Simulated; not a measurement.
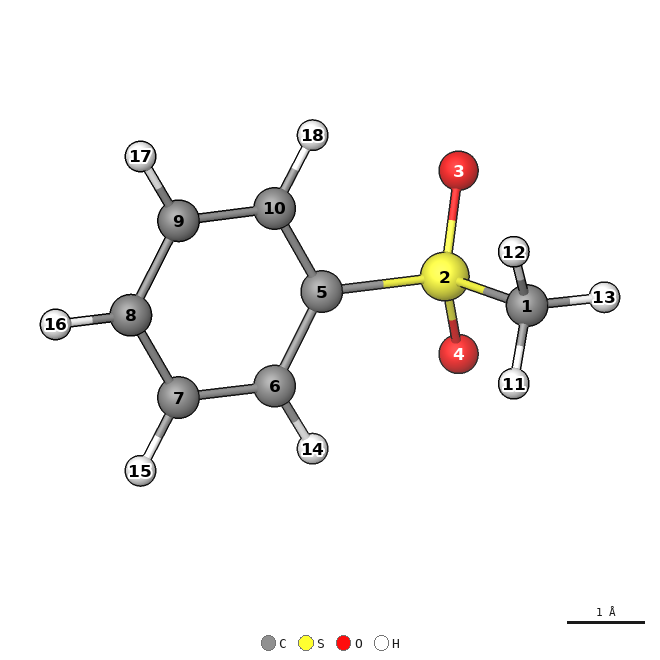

The picture comes from a calculation with the program.

Atoms carry their numbers in the input. The species has charge +1 and is a spin doublet. Geometry: the geometry of the neutral molecule.

> Describe the coordination of atom 2.

S2 has 4 neighbours (C1 at 1.77, O3 at 1.44, O4 at 1.44, C5 at 1.77 Å); the arrangement is tetrahedral.

> Describe the coordination of atom 8.

C8 has 3 neighbours (C7 at 1.39, C9 at 1.39, H16 at 1.08 Å); the arrangement is trigonal planar.

> Describe the coordination of atom 1.

C1 has 4 neighbours (S2 at 1.77, H11 at 1.09, H12 at 1.09, H13 at 1.09 Å); the arrangement is tetrahedral.

> How are the neighbours of atom 5 arranged?

C5 has 3 neighbours (S2 at 1.77, C6 at 1.39, C10 at 1.39 Å); the arrangement is trigonal planar.

> What is the dihedral angle S2–C5–C6–C7?

180° in size, that is anti.

A run of the PBE-D4/def2-TZVPP calculation behind this (18 atoms in its input) took 15 s of wall time on one NVIDIA H100 GPU, with 4 threads of AMD EPYC 7R13. The host and GPU were shared, so the time is rough. The program was a development build.
